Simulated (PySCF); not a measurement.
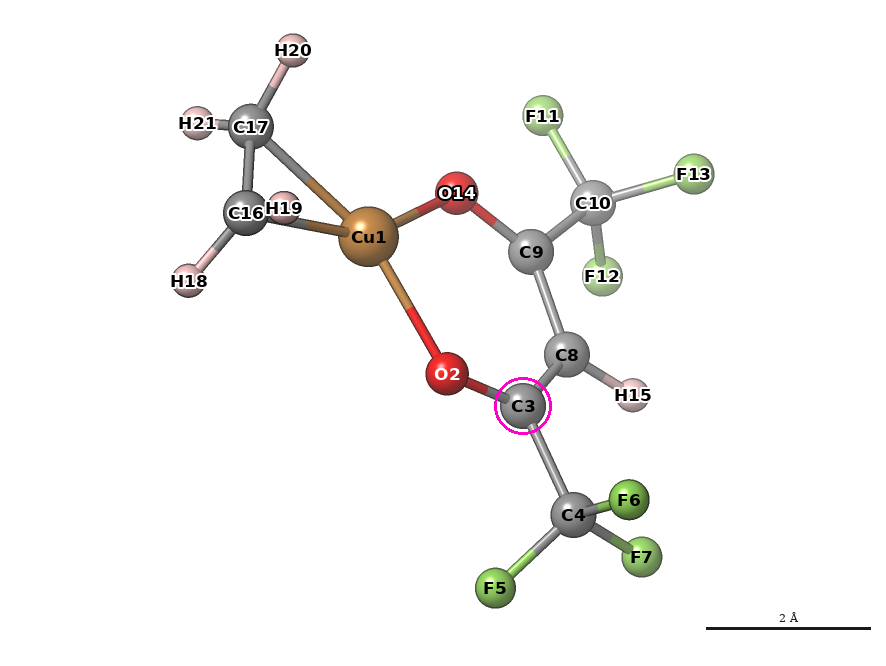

Orthographic view. Distant atoms are faded towards the background colour. Charge 0, singlet. Computed geometry: PBE0-D3(BJ)/def2-SVP optimisation. No frequency run is at hand to confirm it as a minimum. Other spin states may lie lower.

Q: Name the neighbours of the circled atom.

A: The circled atom is C3; it is bonded to O2, C4, C8.

Q: Which atom is nearest the viewer?

A: H19, 3.0 Å in front of the mean position.

Q: Which atom is farthest from the viewer?

A: F12, 3.5 Å behind the mean position.

Q: What is the shortest path along bonds from the circled atom to F11?

A: C3–C8–C9–C10–F11, 4 bonds; through space the two are 4.82 Å apart.

Timing: the PBE0-D3(BJ)/def2-SVP geometry optimisation behind this (21 atoms in its input) took 14 min (wall time) on 2 threads of Intel Xeon 6975P-C, with a peak memory of 2.3 GiB. The host was shared with other jobs, which can slow a run.
